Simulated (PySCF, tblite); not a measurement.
# CH₃AlCl₂: bond homolysis, EPR parameters, part 2 of 4

tblite 0.8.0 and PySCF 2.14.0. Atoms count from 0.

## 8. Vibrational analysis with GFN2-xTB

Job settings and geometry (Å):

```
{"job": {"kind": "ir", "xc": "GFN2-xTB", "basis": "xTB"}, "charge": 0, "multiplicity": 2}
C     -0.811935    -0.175720     0.549524
Al     0.781595     0.215376    -0.633160
Cl     1.373855     2.092205    -1.203282
H     -0.667932     0.189268     1.571509
H     -1.009639    -1.248606     0.613371
H     -1.720421     0.302030     0.168262
```

What it wrote:

```text
mode    cm-1     km/mol
  1      61.1      0.06
  2     105.6      0.51
  3     469.4      0.14
  4     477.3     15.71
  5     546.9     53.55
  6     607.3    140.00
  7    1272.0      0.90
  8    1442.8      4.40
  9    1446.2      2.52
 10    2922.6     10.91
 11    2929.4      8.99
 12    2952.5     23.00
ZPE 91.115  H(298)-E 107.325  G(298)-E 15.006 kJ/mol  S 309.64 J/(mol K)
```

The strongest bands and the atoms that carry them (share of the mass-weighted mode):

| cm⁻¹ | km/mol | atoms |
| --- | --- | --- |
| 477 | 15.7 | H3 44 %, H5 35 %, C0 13 % |
| 547 | 53.5 | C0 24 %, H4 22 %, H5 20 %, Al1 17 % |
| 607 | 140.0 | Al1 54 %, C0 26 %, Cl2 12 % |
| 1443 | 4.4 | H4 52 %, H5 26 %, H3 16 % |
| 1446 | 2.5 | H3 47 %, H5 36 %, H4 11 % |
| 2923 | 10.9 | H5 65 %, H3 26 % |
| 2929 | 9.0 | H3 67 %, H5 28 % |
| 2952 | 23.0 | H4 93 % |

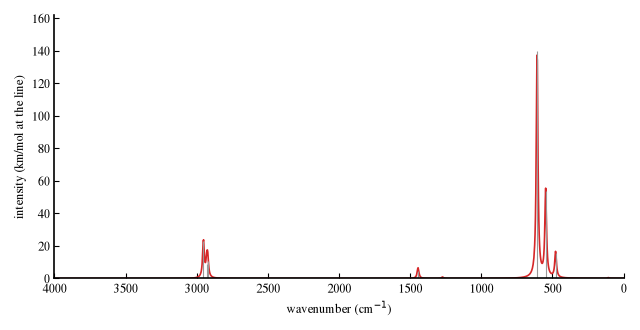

The infrared spectrum from these modes, unscaled. Lines are broadened to a width of 14 cm⁻¹ (Lorentzian).

## 9. Geometry optimisation at PBE0-D3(BJ)/def2-SVP

This step treats CH₃AlCl radical, labelled `[CH3][Al][Cl]` (the label fixes atoms and charge, not where charge and spin sit).

The job, as its differences from that of step 8:

```diff
@@ -1,2 +1,2 @@
-{"job": {"kind": "ir", "xc": "GFN2-xTB", "basis": "xTB"}, "charge": 0, "multiplicity": 2}
+{"job": {"xc": "PBE0", "basis": "def2-SVP", "d3": "d3bj", "grid": 1, "kind": "geom"}, "charge": 0, "multiplicity": 2}
 C     -0.811935    -0.175720     0.549524
```

What it wrote:

```text
step   0  E = -742.00871894  max force = 0.031278
step   1  E = -742.01227425  max force = 0.004173
step   2  E = -742.01244447  max force = 0.002339
step   3  E = -742.01248431  max force = 0.000325
step   4  E = -742.01248234  max force = 0.000587
step   5  E = -742.01248374  max force = 0.000458
step   6  E = -742.01248412  max force = 0.000282
optimisation converged
```

It took 9.3 s on 1 thread of Arm Neoverse V2, shared host.

Step by step:

| step | energy from step 0 (eV) | largest force component (eV/Å) |
| --- | --- | --- |
| 0 | 0.0000 | 1.6084 |
| 1 | -0.0967 | 0.2146 |
| 2 | -0.1014 | 0.1203 |
| 3 | -0.1025 | 0.0167 |
| 4 | -0.1024 | 0.0302 |
| 5 | -0.1024 | 0.0236 |
| 6 | -0.1025 | 0.0145 |

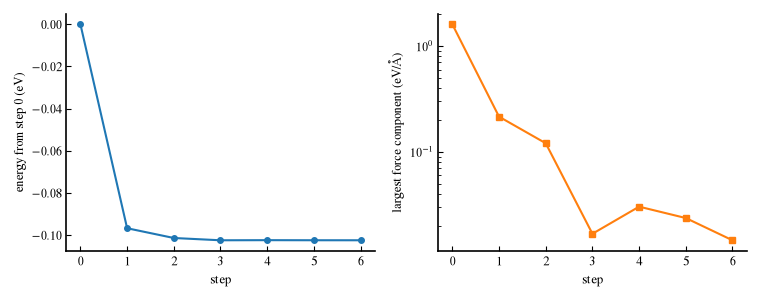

Energy and force, step by step.

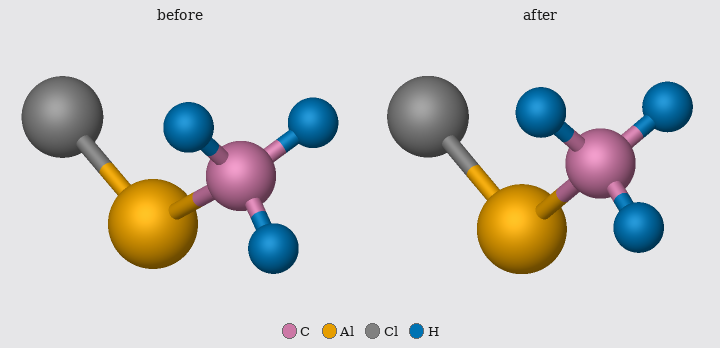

The geometry before (left) and after (right).

Close pairs (by a distance rule), those that changed most:

| bond | before (Å) | after (Å) | change (Å) |
| --- | --- | --- | --- |
| Al1–Cl2 | 2.049 | 2.128 | +0.079 |
| C0–Al1 | 2.023 | 1.967 | -0.056 |
| C0–H3 | 1.095 | 1.104 | +0.009 |
| C0–H5 | 1.095 | 1.103 | +0.008 |
| C0–H4 | 1.093 | 1.100 | +0.007 |

The next job starts from the end point, and lists it.

| at the end point | value |
| --- | --- |
| point group (found at 0.08 Å tolerance) | C1 |
| rotational constants (GHz, main isotopes) | 23.050, 3.441, 3.052 |
| dipole moment (D) | 1.93 |
| ⟨S²⟩ | 0.752 |

## 10. Harmonic vibrations (CH₃AlCl radical): PBE0-D3(BJ)/def2-SVP

Job settings and geometry (Å):

```
{"job": {"xc": "PBE0", "basis": "def2-SVP", "d3": "d3bj", "grid": 2, "kind": "hessian"}, "charge": 0, "multiplicity": 2}
C     -0.816720    -0.141044     0.543894
Al     0.771720    -0.001635    -0.607501
Cl     1.365823     1.955865    -1.192231
H     -0.590918     0.316409     1.522535
H     -1.135699    -1.180682     0.706882
H     -1.648246     0.425584     0.091997
```

What it wrote:

```text
coarse grid: 6200 points
cycle   1  E = -741.8764609233  dE =  5.054e-03  |g| = 2.839e-01  |ddm| = 1.702e+00
cycle   2  E = -741.8601424851  dE =  1.632e-02  |g| = 3.341e-01  |ddm| = 7.641e-01
cycle   3  E = -741.9282218017  dE = -6.808e-02  |g| = 1.679e-02  |ddm| = 3.967e-01
cycle   4  E = -741.9284149022  dE = -1.931e-04  |g| = 1.067e-02  |ddm| = 4.422e-02
cycle   5  E = -741.9284866595  dE = -7.176e-05  |g| = 2.494e-03  |ddm| = 1.724e-02
cycle   6  E = -741.9284918131  dE = -5.154e-06  |g| = 8.595e-04  |ddm| = 5.451e-03
final grid: 50960 points
cycle   7  E = -742.0124703552  dE = -6.830e-06  |g| = 3.067e-03  |ddm| = 7.880e-03
cycle   8  E = -742.0124679708  dE =  2.384e-06  |g| = 3.689e-03  |ddm| = 6.617e-03
cycle   9  E = -742.0124755396  dE = -7.569e-06  |g| = 1.881e-04  |ddm| = 3.675e-03
cycle  10  E = -742.0124755606  dE = -2.099e-08  |g| = 4.859e-05  |ddm| = 2.967e-04
cycle  11  E = -742.0124755625  dE = -1.903e-09  |g| = 1.530e-05  |ddm| = 9.145e-05
cycle  12  E = -742.0124755627  dE = -2.495e-10  |g| = 4.720e-06  |ddm| = 3.481e-05
cycle  13  E = -742.0124755627  dE = -3.058e-11  |g| = 9.902e-07  |ddm| = 1.478e-05
converged SCF energy = -742.0124755627

mode    cm-1
  1      42.3
  2     157.3
  3     485.2
  4     554.5
  5     625.9
  6     683.9
  7    1170.1
  8    1405.0
  9    1415.2
 10    3042.1
 11    3146.5
 12    3176.1
ZPE 95.129  H(298)-E 110.827  G(298)-E 19.265 kJ/mol  S 307.10 J/(mol K)
```

Run time: 40 s. Hardware: 1 thread of Arm Neoverse V2, shared host; peak memory 0.97 GiB.

Zero-point energy 95.13 kJ/mol (xTB gave 91.11).

## 11. Single point (CH3AlCl radical): M06-2X/def2-TZVP

Geometry: PBE0-D3(BJ)/def2-SVP.

Job settings and geometry (Å):

```
{"job": {"kind": "sp", "xc": "M06-2X", "basis": "def2-TZVP", "grid": 3}, "charge": 0, "multiplicity": 2}
C     -0.816720    -0.141044     0.543894
Al     0.771720    -0.001635    -0.607501
Cl     1.365823     1.955865    -1.192231
H     -0.590918     0.316409     1.522535
H     -1.135699    -1.180682     0.706882
H     -1.648246     0.425584     0.091997
```

What it wrote:

```text
coarse grid: 25264 points
cycle   1  E = -742.5181112300  dE =  5.118e-02  |g| = 2.432e-01  |ddm| = 1.432e+00
cycle   2  E = -742.5322771100  dE = -1.417e-02  |g| = 2.204e-01  |ddm| = 5.219e-01
cycle   3  E = -742.5572688435  dE = -2.499e-02  |g| = 2.026e-02  |ddm| = 1.945e-01
cycle   4  E = -742.5577348794  dE = -4.660e-04  |g| = 8.106e-03  |ddm| = 6.181e-02
cycle   5  E = -742.5578066449  dE = -7.177e-05  |g| = 4.914e-03  |ddm| = 2.409e-02
cycle   6  E = -742.5578282138  dE = -2.157e-05  |g| = 1.121e-03  |ddm| = 1.169e-02
cycle   7  E = -742.5578309387  dE = -2.725e-06  |g| = 5.181e-04  |ddm| = 5.080e-03
final grid: 81608 points
cycle   8  E = -742.5583505125  dE = -7.377e-06  |g| = 2.230e-03  |ddm| = 8.316e-03
cycle   9  E = -742.5583511200  dE = -6.075e-07  |g| = 1.753e-03  |ddm| = 2.921e-03
cycle  10  E = -742.5583523746  dE = -1.255e-06  |g| = 1.574e-04  |ddm| = 1.543e-03
cycle  11  E = -742.5583523990  dE = -2.439e-08  |g| = 6.480e-05  |ddm| = 2.334e-04
cycle  12  E = -742.5583524067  dE = -7.735e-09  |g| = 2.788e-05  |ddm| = 1.882e-04
converged SCF energy = -742.5583524067
```

Wall time 9.8 s (1 thread of Arm Neoverse V2, shared host).

## 12. Single point (Cl radical): M06-2X/def2-TZVP

Geometry: atom.

Job settings and geometry (Å):

```
{"job": {"kind": "sp", "xc": "M06-2X", "basis": "def2-TZVP", "grid": 3}, "charge": 0, "multiplicity": 2}
Cl     0.000000     0.000000     0.000000
```

What it wrote:

```text
coarse grid: 6320 points
cycle   1  E = -460.1278826204  dE = -1.153e-01  |g| = 8.962e-02  |ddm| = 5.193e-01
cycle   2  E = -460.1311619291  dE = -3.279e-03  |g| = 1.880e-02  |ddm| = 6.051e-02
cycle   3  E = -460.1313131066  dE = -1.512e-04  |g| = 6.861e-03  |ddm| = 2.230e-02
cycle   4  E = -460.1313314889  dE = -1.838e-05  |g| = 1.393e-03  |ddm| = 6.132e-03
cycle   5  E = -460.1313326888  dE = -1.200e-06  |g| = 9.013e-05  |ddm| = 2.099e-03
final grid: 18880 points
cycle   6  E = -460.1326119922  dE = -2.189e-06  |g| = 1.070e-03  |ddm| = 3.490e-03
cycle   7  E = -460.1326121976  dE = -2.054e-07  |g| = 5.509e-04  |ddm| = 1.179e-03
cycle   8  E = -460.1326122688  dE = -7.121e-08  |g| = 1.011e-05  |ddm| = 4.321e-04
cycle   9  E = -460.1326122689  dE = -6.298e-11  |g| = 1.067e-06  |ddm| = 1.290e-05
converged SCF energy = -460.1326122689
```

Wall time 0.43 s (1 thread of Arm Neoverse V2, shared host).

## 13. Relaxing the molecule with GFN2-xTB

This step treats CH₂AlCl₂ radical, labelled `[CH2][Al]([Cl])[Cl]` (the label fixes atoms and charge, not where charge and spin sit).

Job settings and geometry (Å):

```
{"job": {"kind": "relax", "xc": "GFN2-xTB", "basis": "xTB"}, "charge": 0, "multiplicity": 2}
C     -0.775200    -0.185500     0.528600
Al     0.754100     0.164700    -0.581500
Cl     2.075800    -1.375300    -1.193200
Cl     1.279000     2.110400    -1.187900
H     -1.027300    -1.256200     0.617000
H     -1.684000     0.349200     0.131600
```

What it wrote:

```text
step      E/eV     max force
  0    -363.67667    1.572
  1    -363.77161    1.048
  2    -363.85401    1.226
  3    -363.88475    0.918
  4    -363.91973    0.543
  5    -363.93226    0.604
  6    -363.95516    0.482
  7    -363.96487    0.424
  8    -363.97110    0.357
  9    -363.97574    0.321
 10    -363.98195    0.323
 11    -363.98751    0.311
 12    -363.99153    0.234
 13    -363.99369    0.116
 14    -363.99466    0.143
 15    -363.99540    0.096
 16    -363.99596    0.085
 17    -363.99634    0.078
 18    -363.99666    0.066
 19    -363.99701    0.069
 20    -363.99725    0.049
 21    -363.99740    0.054
 22    -363.99755    0.054
 23    -363.99784    0.066
 24    -363.99831    0.098
 25    -363.99889    0.094
 26    -363.99932    0.075
 27    -363.99962    0.069
 28    -364.00001    0.082
 29    -364.00078    0.123
 30    -364.00186    0.132
 31    -364.00258    0.104
 32    -364.00286    0.040
 33    -364.00297    0.033
 34    -364.00304    0.036
 35    -364.00311    0.038
 36    -364.00330    0.053
 37    -364.00353    0.061
 38    -364.00380    0.042
 39    -364.00392    0.021
 40    -364.00396    0.011
 41    -364.00397    0.009
```

Relaxation path: (not every step is listed)

| step | energy from step 0 (eV) | largest force (eV/Å) |
| --- | --- | --- |
| 0 | 0.0000 | 1.5724 |
| 1 | -0.0949 | 1.0484 |
| 2 | -0.1773 | 1.2255 |
| 3 | -0.2081 | 0.9184 |
| 4 | -0.2431 | 0.5435 |
| 5 | -0.2556 | 0.6039 |
| 6 | -0.2785 | 0.4820 |
| 7 | -0.2882 | 0.4245 |
| 8 | -0.2944 | 0.3571 |
| 10 | -0.3053 | 0.3232 |
| 12 | -0.3149 | 0.2342 |
| 14 | -0.3180 | 0.1434 |
| 16 | -0.3193 | 0.0853 |
| 18 | -0.3200 | 0.0664 |
| 20 | -0.3206 | 0.0489 |
| 22 | -0.3209 | 0.0545 |
| 24 | -0.3216 | 0.0983 |
| 26 | -0.3227 | 0.0754 |
| 28 | -0.3233 | 0.0817 |
| 30 | -0.3252 | 0.1324 |
| 32 | -0.3262 | 0.0396 |
| 34 | -0.3264 | 0.0356 |
| 36 | -0.3266 | 0.0527 |
| 37 | -0.3269 | 0.0609 |
| 38 | -0.3271 | 0.0424 |
| 39 | -0.3272 | 0.0209 |
| 40 | -0.3273 | 0.0112 |
| 41 | -0.3273 | 0.0095 |

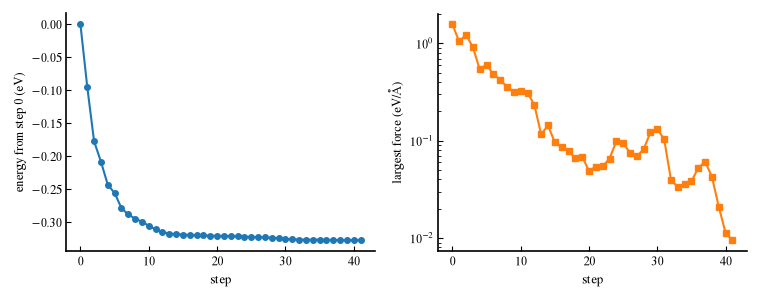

Energy and force, step by step.

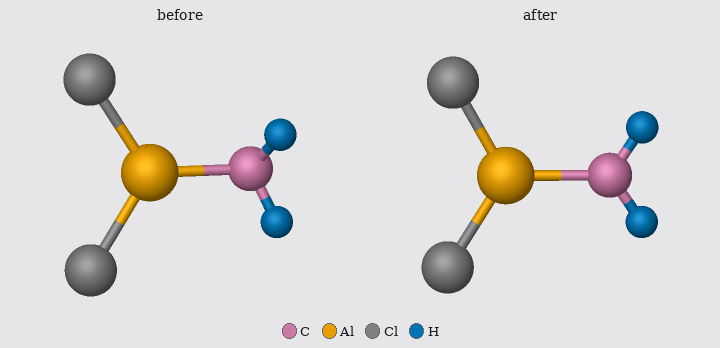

Before and after, at one scale.

Distances of close pairs at the start and the end, largest changes first:

| bond | before (Å) | after (Å) | change (Å) |
| --- | --- | --- | --- |
| Al1–Cl2 | 2.120 | 2.032 | -0.088 |
| Al1–Cl3 | 2.105 | 2.032 | -0.072 |
| C0–H5 | 1.127 | 1.083 | -0.043 |
| C0–H4 | 1.104 | 1.083 | -0.020 |
| C0–Al1 | 1.922 | 1.940 | +0.018 |

The next job starts from the end point, and lists it.

## 14. Infrared spectrum with GFN2-xTB

Job settings and geometry (Å):

```
{"job": {"kind": "ir", "xc": "GFN2-xTB", "basis": "xTB"}, "charge": 0, "multiplicity": 2}
C     -0.850590    -0.277538     0.238057
Al     0.814664     0.137817    -0.666529
Cl     2.180428    -1.308162    -1.080173
Cl     1.217080     2.051975    -1.217352
H     -1.132388    -1.264114     0.585634
H     -1.606835     0.467361     0.454915
```

What it wrote:

```text
mode    cm-1     km/mol
  1     123.0      5.63
  2     127.0      7.69
  3     177.3      0.01
  4     215.3      0.49
  5     434.3      7.88
  6     477.6     69.41
  7     523.1     31.63
  8     629.6    214.00
  9     727.7     95.80
 10    1341.9      0.24
 11    3016.3      1.73
 12    3048.0     28.57
ZPE 64.845  H(298)-E 83.929  G(298)-E -16.506 kJ/mol  S 336.86 J/(mol K)
```

Which atoms move in the most intense modes:

| cm⁻¹ | km/mol | atoms |
| --- | --- | --- |
| 123 | 5.6 | C0 37 %, Cl2 16 %, H4 14 %, H5 13 % |
| 127 | 7.7 | Cl3 35 %, Cl2 31 %, Al1 21 %, C0 10 % |
| 434 | 7.9 | Cl2 34 %, Cl3 33 %, C0 20 %, Al1 10 % |
| 478 | 69.4 | H4 36 %, H5 35 %, C0 26 % |
| 523 | 31.6 | H5 32 %, H4 32 %, C0 19 % |
| 630 | 214.0 | Al1 62 %, Cl3 13 %, Cl2 12 % |
| 728 | 95.8 | Al1 44 %, C0 44 % |
| 3048 | 28.6 | H4 47 %, H5 43 % |

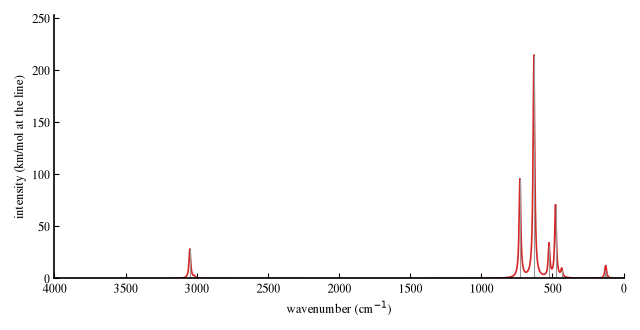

The infrared spectrum from these modes, unscaled. Lines are broadened to a width of 14 cm⁻¹ (Lorentzian).

## 15. Geometry optimisation at PBE0-D3(BJ)/def2-SVP

This step treats CH2AlCl2 radical, labelled `[CH2][Al]([Cl])[Cl]` (the label fixes atoms and charge, not where charge and spin sit).

The job, as its differences from that of step 14:

```diff
@@ -1,2 +1,2 @@
-{"job": {"kind": "ir", "xc": "GFN2-xTB", "basis": "xTB"}, "charge": 0, "multiplicity": 2}
+{"job": {"xc": "PBE0", "basis": "def2-SVP", "d3": "d3bj", "grid": 1, "kind": "geom"}, "charge": 0, "multiplicity": 2}
 C     -0.850590    -0.277538     0.238057
```

What it wrote:

```text
step   0  E = -1201.37146342  max force = 0.030741
step   1  E = -1201.37461595  max force = 0.005373
step   2  E = -1201.37355532  max force = 0.010126
step   3  E = -1201.37472637  max force = 0.003910
step   4  E = -1201.37491720  max force = 0.000793
step   5  E = -1201.37491884  max force = 0.000340
optimisation converged
```

Wall time 17 s (1 thread of Arm Neoverse V2, shared host).

The steps of the relaxation: (the energy doesn't fall at every step)

| step | energy from step 0 (eV) | largest force component (eV/Å) |
| --- | --- | --- |
| 0 | 0.0000 | 1.5808 |
| 1 | -0.0858 | 0.2763 |
| 2 | -0.0569 | 0.5207 |
| 3 | -0.0888 | 0.2011 |
| 4 | -0.0940 | 0.0408 |
| 5 | -0.0940 | 0.0175 |

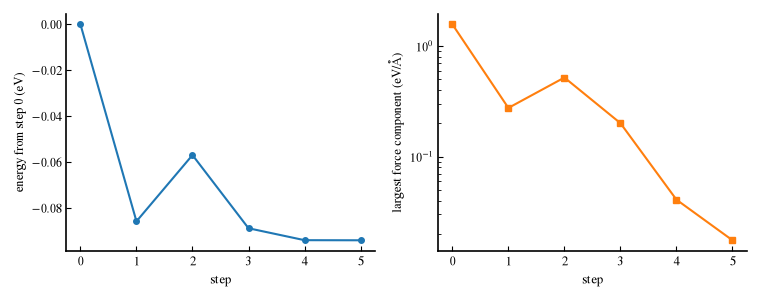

Energy and largest force along the relaxation.

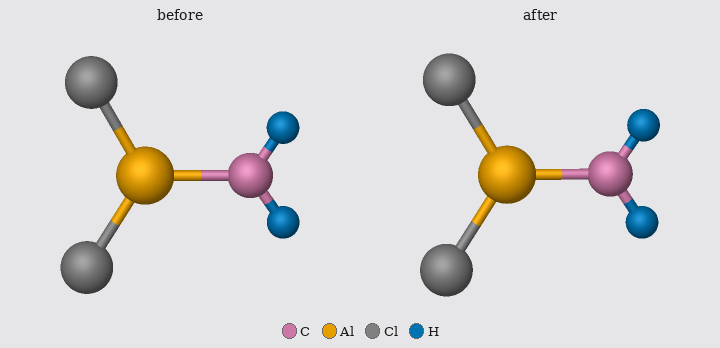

The geometry before (left) and after (right).

Distances of close pairs at the start and the end, largest changes first:

| bond | before (Å) | after (Å) | change (Å) |
| --- | --- | --- | --- |
| Al1–Cl2 | 2.032 | 2.094 | +0.063 |
| Al1–Cl3 | 2.032 | 2.094 | +0.062 |
| C0–Al1 | 1.940 | 1.907 | -0.033 |
| C0–H4 | 1.083 | 1.098 | +0.014 |
| C0–H5 | 1.083 | 1.097 | +0.014 |

The end geometry stands in the next job.

| at the end point | value |
| --- | --- |
| point group (found at 0.08 Å tolerance) | C2v |
| rotational constants (GHz, main isotopes) | 4.251, 2.250, 1.471 |
| dipole moment (D) | 2.17 |
| ⟨S²⟩ | 0.753 |

(Continued in part 3 of 4.)
